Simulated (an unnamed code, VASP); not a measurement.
# Al12HO (Al(111)): VASP beside the unnamed code, part 2 of 2

Wanted: the spread between two codes on one cell, functional and k mesh.

VASP 6.6.1 and the unnamed code.

So far: The starting structure; the unnamed code: single point, RPBE.

## Step 3: VASP: single point, RPBE

Level of this step: RPBE; plane waves and PAW (Al, O, H) (VASP).

The same cell, functional, mesh and smearing now go to VASP, with its own data sets and cutoff.

Lines of VASP's logs that name or quote its potential files are left out.

Contents of INCAR:

```
SYSTEM = Al12HO
PREC = Normal
ENCUT = 440
EDIFF = 1E-06
NELM = 120
ISMEAR = 1
SIGMA = 0.15
LREAL = Auto
ALGO = Fast
GGA = RP
NBANDS = 35
LORBIT = 11
LWAVE = .FALSE.
LCHARG = .FALSE.
KPAR = 4
IDIPOL = 3
LDIPOL = .TRUE.
DIPOL = 0.5 0.5 0.527
LVHAR = .TRUE.
LVACPOTAV = .TRUE.
NEDOS = 1500
```

Contents of POSCAR:

```
Al12HO
1.0
    5.7429020072      0.0000000000      0.0000000000
    2.8714510036      4.9734990297      0.0000000000
    0.0000000000      0.0000000000     19.6890598535
Al O H
12 1 1
Selective dynamics
Direct
    0.1666666700      0.1666666700      0.3809222000  F F F
    0.6666666700      0.1666666700      0.3809222000  F F F
    0.1666666700      0.6666666700      0.3809222000  F F F
    0.6666666700      0.6666666700      0.3809222000  F F F
    0.8367899306      0.3316050297      0.5000565210  T T T
    0.3316050297      0.3316050297      0.5000565210  T T T
    0.8333333300      0.8333333300      0.4955277264  T T T
    0.3316050297      0.8367899306      0.5000565210  T T T
    0.9915537281      0.9915537281      0.6151538330  T T T
    0.5168925438      0.9915537281      0.6151538330  T T T
    0.9915537281      0.5168925438      0.6151538330  T T T
    0.5000000000      0.5000000000      0.6125056181  T T T
    0.1666666700      0.1666666700      0.6735230421  T T T
    0.1666666700      0.1666666700      0.7234216019  T T T
```

Contents of KPOINTS:

```
Automatic mesh
0
Gamma
6 6 1
0 0 0
```

The projector-augmented-wave data sets are Al, O and H (PBE family, release 64).

On the command line:

```sh
> mpirun -np 4 vasp_std
```

Numbers of over 12 decimals in the logs are rounded to 6 here.

The program printed:

```text
[banner, memory and clock lines left out]
running    4 mpi-ranks, on    1 nodes
 distrk:  each k-point on    1 cores,    4 groups
 distr:  one band on    1 cores,    1 groups

 POSCAR found type information on POSCAR AlO H
 POSCAR found :  3 types and      14 ions
|                                                                             |
|               ----> ADVICE to this user running VASP <----                  |
|                                                                             |
|     You enforced a specific xc type in the INCAR file but a different       |
|     [... a line on the potential file left out ...]
|     I HOPE YOU KNOW WHAT YOU ARE DOING!                                     |
|                                                                             |

 LDA part: xc-table for (Slater+PW92), standard interpolation
 POSCAR, INCAR and KPOINTS ok, starting setup
 FFT: planning ... GRIDC
 FFT: planning ... GRID_SOFT
 FFT: planning ... GRID
 WAVECAR not read
 entering main loop
       N       E                     dE             d eps       ncg     rms          rms(c)
DAV:   1     0.170610133319E+03    0.17061E+03   -0.12490E+04   490   0.775E+02
DAV:   2    -0.274848499602E+02   -0.19809E+03   -0.18758E+03   651   0.156E+02
DAV:   3    -0.537436807160E+02   -0.26259E+02   -0.25752E+02   697   0.556E+01
DAV:   4    -0.545531704273E+02   -0.80949E+00   -0.80757E+00   604   0.113E+01
DAV:   5    -0.545830175389E+02   -0.29847E-01   -0.29831E-01   788   0.219E+00    0.968E+00
RMM:   6    -0.513076162606E+02    0.32754E+01   -0.90520E+00   546   0.940E+00    0.440E+00
RMM:   7    -0.509605429570E+02    0.34707E+00   -0.14968E+00   636   0.384E+00    0.250E+00
RMM:   8    -0.510318020795E+02   -0.71259E-01   -0.49882E-01   648   0.205E+00    0.170E+00
RMM:   9    -0.507146497163E+02    0.31715E+00   -0.18800E-01   654   0.133E+00    0.538E-01
RMM:  10    -0.506960763877E+02    0.18573E-01   -0.59381E-02   683   0.733E-01    0.310E-01
RMM:  11    -0.506846068597E+02    0.11470E-01   -0.19614E-02   627   0.484E-01    0.118E-01
RMM:  12    -0.506812133069E+02    0.33936E-02   -0.16069E-02   654   0.377E-01    0.112E-01
RMM:  13    -0.506814243585E+02   -0.21105E-03   -0.58951E-03   660   0.236E-01    0.469E-02
RMM:  14    -0.506815161551E+02   -0.91797E-04   -0.21997E-03   637   0.169E-01    0.374E-02
[...]
RMM:  18    -0.506826548100E+02   -0.30884E-03   -0.65256E-05   637   0.219E-02    0.412E-03
RMM:  19    -0.506830363765E+02   -0.38157E-03   -0.11702E-04   660   0.205E-02    0.317E-03
RMM:  20    -0.506830676161E+02   -0.31240E-04   -0.11597E-05   573   0.846E-03    0.272E-03
RMM:  21    -0.506830879248E+02   -0.20309E-04   -0.50308E-06   534   0.528E-03    0.208E-03
RMM:  22    -0.506830953784E+02   -0.74535E-05   -0.21201E-06   514   0.347E-03    0.156E-03
RMM:  23    -0.506830985053E+02   -0.31270E-05   -0.12502E-06   484   0.314E-03    0.111E-03
RMM:  24    -0.506831002977E+02   -0.17924E-05   -0.49203E-07   456   0.214E-03    0.809E-04
RMM:  25    -0.506831010728E+02   -0.77504E-06   -0.13754E-07   368   0.117E-03
|                                                                             |
|           W    W    AA    RRRRR   N    N  II  N    N   GGGG   !!!           |
|           W    W   A  A   R    R  NN   N  II  NN   N  G    G  !!!           |
|           W    W  A    A  R    R  N N  N  II  N N  N  G       !!!           |
|           W WW W  AAAAAA  RRRRR   N  N N  II  N  N N  G  GGG   !            |
|           WW  WW  A    A  R   R   N   NN  II  N   NN  G    G                |
|           W    W  A    A  R    R  N    N  II  N    N   GGGG   !!!           |
|                                                                             |
|     Did not find any points to average over, which means that no vacuum     |
|     field-free region was found. Please increase the size of  your cell     |
|     in the dimension of the dipole correction to obtain accurate            |
|     workfunction values.                                                    |
|                                                                             |

   1 F= -.50683101E+02 E0= -.50678776E+02  d E =-.129758E-01
```

Hardware: 4 MPI ranks of Intel Xeon Platinum 8175M at 2.50GHz (Skylake/Cascade Lake), shared host.

From OUTCAR (step 3):

```text
ion  position               nearest neighbor table
   1  0.167  0.167  0.381-   6 2.86   5 2.86   8 2.86   2 2.87   2 2.87   3 2.87   4 2.87   3 2.87
                             4 2.87
   2  0.667  0.167  0.381-   7 2.80   1 2.87   1 2.87   3 2.87   4 2.87   4 2.87   3 2.87   5 2.88
                             6 2.88
   3  0.167  0.667  0.381-   7 2.80   4 2.87   4 2.87   1 2.87   2 2.87   2 2.87   1 2.87   8 2.88
                             6 2.88
   4  0.667  0.667  0.381-   7 2.80   3 2.87   3 2.87   1 2.87   2 2.87   1 2.87   2 2.87   8 2.88
                             5 2.88
   5  0.837  0.332  0.500-  12 2.78   9 2.83  11 2.83   6 2.84   8 2.84   1 2.86   7 2.87   7 2.87
                             2 2.88   4 2.88   6 2.90   8 2.90
   6  0.332  0.332  0.500-  12 2.78  11 2.83  10 2.83   5 2.84   8 2.84   1 2.86   7 2.87   7 2.87
                             2 2.88   3 2.88   5 2.90   8 2.90
   7  0.833  0.833  0.496-   4 2.80   3 2.80   2 2.80  10 2.83  11 2.83   9 2.83   8 2.87   8 2.87
                             5 2.87   6 2.87   6 2.87   5 2.87
   8  0.332  0.837  0.500-  12 2.78   9 2.83  10 2.83   6 2.84   5 2.84   1 2.86   7 2.87   7 2.87
                             3 2.88   4 2.88   5 2.90   6 2.90
   9  0.992  0.992  0.615-  13 2.09  10 2.73  11 2.73   8 2.83   5 2.83   7 2.83  12 2.87  12 2.87
                            10 3.02  11 3.02
  10  0.517  0.992  0.615-  13 2.09   9 2.73  11 2.73   6 2.83   8 2.83   7 2.83  12 2.87  12 2.87
                             9 3.02  11 3.02
  11  0.992  0.517  0.615-  13 2.09  10 2.73   9 2.73   6 2.83   5 2.83   7 2.83  12 2.87  12 2.87
                            10 3.02   9 3.02
  12  0.500  0.500  0.613-   5 2.78   8 2.78   6 2.78  11 2.87  11 2.87   9 2.87  10 2.87   9 2.87
                            10 2.87
  13  0.167  0.167  0.674-  14 0.98  10 2.09  11 2.09   9 2.09
  14  0.167  0.167  0.723-  13 0.98

  LATTYP: Found a hexagonal cell.
 ALAT       =     5.7429020072
 C/A-ratio  =     3.4284164746

 Subroutine GETGRP returns: Found  6 space group operations
 (whereof  2 operations were pure point group operations)

The static configuration has the point symmetry C_1h.
 The point group associated with its full space group is C_3v.

 Found      7 irreducible k-points:

   k-points           NKPTS =      7   k-points in BZ     NKDIM =      7   number of bands    NBANDS=     35

   dimension x,y,z NGX =    30 NGY =   30 NGZ =  108
   dimension x,y,z NGXF=    60 NGYF=   60 NGZF=  216

   ENCUT  =  440.0 eV  32.34 Ry    5.69 a.u.   9.82  9.82 33.68*2*pi/ulx,y,z

   NELECT =      43.0000    total number of electrons

 k-points in reciprocal lattice and weights: Automatic mesh
   0.00000000  0.00000000  0.00000000       0.028
   0.16666667  0.00000000  0.00000000       0.167
   0.33333333  0.00000000  0.00000000       0.167
   0.50000000  0.00000000  0.00000000       0.083
   0.33333333  0.16666667  0.00000000       0.167
   0.50000000  0.16666667  0.00000000       0.333
  -0.33333333  0.33333333  0.00000000       0.056

 dipolmoment           0.000000      0.000000     -0.228528 electrons x Angstroem

 average (electrostatic) potential at core
       1 -79.9691       2 -79.8624       3 -79.8624       4 -79.8624       5 -79.7934
       6 -79.7934       7 -79.7443       8 -79.7934       9 -80.3185      10 -80.3185
      11 -80.3185      12 -79.7463      13 -77.5468      14 -41.6600

 E-fermi :   1.0627

 k-point     1 :       0.0000    0.0000    0.0000
  band No.  band energies     occupation
    ...
     19      -1.6411      2.00000
     20      -0.9175      2.00000
     21       0.6003      2.00012
     22       0.6003      2.00012
     23       0.6555      2.00084
     24       1.4532     -0.00144
     25       1.5727     -0.00002
     26       1.5727     -0.00002
     27       1.7095     -0.00000
     28       2.8468     -0.00000
    ...

 k-point     2 :       0.1667    0.0000    0.0000
  band No.  band energies     occupation
    ...
     19      -0.9100      2.00000
     20      -0.4833      2.00000
     21       0.3517      2.00000
     22       0.4163      2.00000
     23       0.6801      2.00184
     24       1.6064     -0.00000
     25       1.9530     -0.00000
     26       2.0678     -0.00000
     27       2.2047     -0.00000
     28       2.7902     -0.00000
    ...

 k-point     3 :       0.3333    0.0000    0.0000
  band No.  band energies     occupation
    ...
     18      -0.3867      2.00000
     19      -0.1430      2.00000
     20       0.4980      2.00000
     21       0.8049      2.03549
     22       1.0164      1.49531
     23       1.1474      0.19277
     24       2.0477     -0.00000
     25       2.2847     -0.00000
     26       2.3292     -0.00000
     27       2.5461     -0.00000
    ...

  Total       -1.4596483     -1.4596483     -0.2588877      0.0000000      0.0000000      0.0000000
  in kB       -4.1585353     -4.1585353     -0.7375706      0.0000000      0.0000000      0.0000000
  external PRESSURE =      -3.0182138 kB  Pullay stress =       0.0000000 kB

  energy-cutoff  :      440.00
  volume of cell :      562.37
      direct lattice vectors                 reciprocal lattice vectors
     5.742902007  0.000000000  0.000000000     0.174127993 -0.100532844  0.000000000
     2.871451004  4.973499030  0.000000000     0.000000000  0.201065687  0.000000000
     0.000000000  0.000000000 19.689059854     0.000000000  0.000000000  0.050789627

 POSITION                                       TOTAL-FORCE (eV/Angst)
 -----------------------------------------------------------------------------------
      1.43573      0.82892      7.50000        -0.000000     -0.000000      0.118938
      4.30718      0.82892      7.50000         0.000000      0.124575     -0.051994
      2.87145      3.31567      7.50000         0.107885     -0.062287     -0.051994
      5.74290      3.31567      7.50000        -0.107885     -0.062287     -0.051994
      5.75779      1.64924      9.84564        -0.011239      0.006489      0.005331
      2.85656      1.64924      9.84564         0.011239      0.006489      0.005331
      7.17863      4.14458      9.75648        -0.000000     -0.000000      0.022551
      4.30718      4.16177      9.84564        -0.000000     -0.012978      0.005331
      8.54159      4.93149     12.11180        -0.024010     -0.013862      0.004633
      5.81566      4.93149     12.11180         0.024010     -0.013862      0.004633
      7.17863      2.57076     12.11180        -0.000000      0.027724      0.004633
      4.30718      2.48675     12.05966        -0.000000     -0.000000      0.009109
      1.43573      0.82892     13.26104        -0.000000     -0.000000     -0.004913
      1.43573      0.82892     14.24349        -0.000000     -0.000000     -0.019594
 -----------------------------------------------------------------------------------
    total drift:                               -0.000011     -0.000006      0.030532

  FREE ENERGIE OF THE ION-ELECTRON SYSTEM (eV)
  ---------------------------------------------------
  free  energy   TOTEN  =       -50.6831010728 eV

  energy  without entropy=      -50.6701252995  energy(sigma->0) =      -50.67877582

 vacuum level on the upper side and lower side of the slab         3.430         4.878

 total charge
# of ion       s       p       d       tot
------------------------------------------
    1        0.449   0.301   0.000   0.750
    2        0.454   0.307   0.000   0.761
    3        0.454   0.307   0.000   0.761
    4        0.454   0.307   0.000   0.761
    5        0.425   0.344   0.000   0.769
    6        0.425   0.344   0.000   0.769
    7        0.429   0.354   0.000   0.783
    8        0.425   0.344   0.000   0.769
    9        0.423   0.319   0.000   0.742
   10        0.423   0.319   0.000   0.742
   11        0.423   0.319   0.000   0.742
   12        0.437   0.343   0.000   0.780
   13        1.589   3.562   0.000   5.151
   14        0.604   0.111   0.000   0.715
--------------------------------------------------
tot          7.413   7.583   0.000  14.995

[... 3 further parts left out ...]
```

## Step 4: Differences

Known differences besides the PAW data sets themselves: the cutoff is 420 eV in the unnamed code and 440 eV in VASP (PREC = Normal, projectors in real space); the unnamed code makes its cores anew for this functional, VASP keeps those of its PBE data sets; VASP leaves aspherical gradient terms in its spheres out (LASPH is not set), the unnamed code keeps them. Total energies have different zeros and are not compared.

Compared:

| quantity | unnamed code | VASP | difference |
| --- | --- | --- | --- |
| work function, lower of the two faces (eV) | 2.38 | 2.37 | +0.01 |
| work function, higher of the two faces (eV) | 3.81 | 3.82 | 0.00 |

Forces on 10 of the 14 atoms, picked by the larger force of the two programs (eV/Å; atoms numbered as in POSCAR):

```
atom         unnamed x, y, z            VASP x, y, z
 Al1     0.000, 0.000, 0.112     0.000, 0.000, 0.119
 Al2    0.000, 0.125, -0.059    0.000, 0.125, -0.052
 Al3   0.108, -0.062, -0.059   0.108, -0.062, -0.052
 Al4  -0.108, -0.062, -0.059  -0.108, -0.062, -0.052
 Al7     0.000, 0.000, 0.022     0.000, 0.000, 0.023
 Al9   -0.034, -0.020, 0.007   -0.024, -0.014, 0.005
Al10    0.034, -0.020, 0.007    0.024, -0.014, 0.005
Al11     0.000, 0.040, 0.007     0.000, 0.028, 0.005
 O13     0.000, 0.000, 0.121    0.000, 0.000, -0.005
 H14    0.000, 0.000, -0.129    0.000, 0.000, -0.020
```

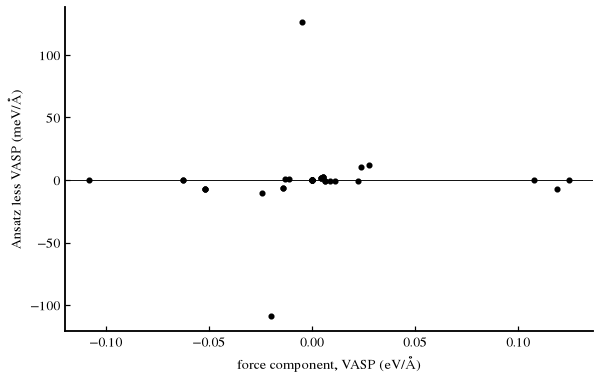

Difference of the force components against their size.

The forces differ by 26 meV/Å r.m.s., which is 62.6 % of the r.m.s. force of 0.04 eV/Å (both taken over all components, held atoms included).

## Step 5: Further runs

The difference is large enough to ask for its cause, so further runs change the set-up of one program at a time, as the table lists.

```
                                        run  r.m.s. force difference (meV/Å)
                                   as above                               26
         cores kept as stored, as VASP does                               26
norm-conserving potentials (cutoff 1240 eV)                               47
```

Wall times of the further runs, in the table's order: the unnamed code 3.1 s and the unnamed code 23 s, on 4 threads of Arm Neoverse V1, shared host.

## Step 6: Summary of results

```
r.m.s. force difference (single point, RPBE) : 26 meV/Å
```

**Reading.** The r.m.s. force difference is 26 meV/Å (single point, RPBE), beyond the 12 meV/Å picked in this series as the mark of a large difference. For single point, RPBE: no further run halves the r.m.s. force difference; only the unnamed code's side was varied. 1 further run on this material is not shown. How closely two codes agree says nothing of how well the functional describes the real material.

[Lines on the potential files, build, host, timing and source positions are cut from VASP's logs without a mark.]

[Logs are printed without paths, hosts, clocks, repeated set-up lines and the standing remarks that a program may print on its own settings, such as how far it seeks lower states.]

[Hosts, paths, dates, database ids (printed as entryN), source tags and the programs' standing remarks are cut or masked in the printed files.]
